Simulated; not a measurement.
```yaml
atoms:
  - { symbol: C, position_ang: [-1.0178, 1.3212, -1.9453] }
  - { symbol: Ge, position_ang: [0.4749, -0.0118, -1.9901] }
  - { symbol: O, position_ang: [-1.5619, 0.1956, -1.9496] }
  - { symbol: H, position_ang: [-1.6030, 2.2507, -1.9225] }
```

Geometry: B3LYP/6-31G*.

Computed with isolated molecule in a Gaussian basis; Kohn-Sham density functional theory, functional PBE0.

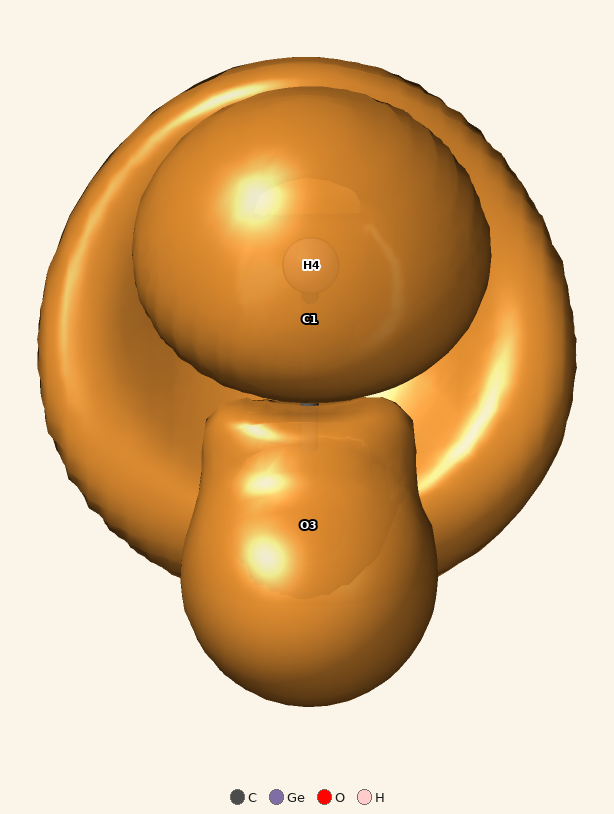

CHGeO (charge +1). Isosurface of the electron localisation function at 0.75 (orange), seen at an oblique angle. Core shells and regions of very low density are left out.

What do the ELF domains correspond to?

The surface consists of one region around a hydrogen nucleus, one region on O in which the atom's valence shell and bonds are merged and one lobe on Ge, pointing away from the bonds (lone pairs).

Values along some short contacts:
C–O (1.25 Å): the ELF peaks at about 0.85 between the atoms; a short, strongly polar bond. C–Ge (2.00 Å): the ELF peaks at about 0.80 in the valence shell of C, 0.7 Å from its nucleus, and is about 0.45 at the midpoint.

Time and hardware: the run behind this (4 atoms in its input) took 11 s (wall time) on one thread of AMD EPYC (Zen 3). Launch command: `dft run input.yaml --threads 1 --pin off --max-ram 2610MiB --events-out events.jsonl --progress --plain --runs-dir runs`. The host was shared, so the time is rough. The program was a development build.
